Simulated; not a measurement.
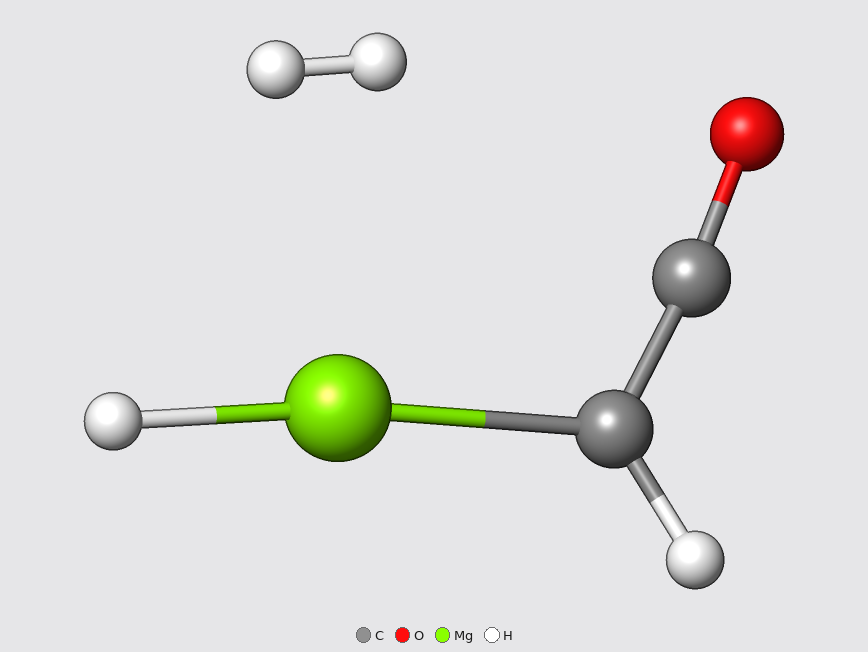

Source: calculation with the program.

A ball-and-stick model of a molecule. Every bond is drawn as one stick, whatever its order.

Identify the structure.

Formula C2H4MgO. Judged by distances it falls into 2 fragments: C2H2MgO, H2. The point group is Cs. All atoms lie on one plane. Coordination: 1 C trigonal planar; 1 C linear; 1 Mg linear.

Time and hardware: the run behind this (8 atoms in its input) took 66 s (wall time) on 2 threads of Arm Neoverse V1. The host was shared, so the time is rough. The program was a development build.
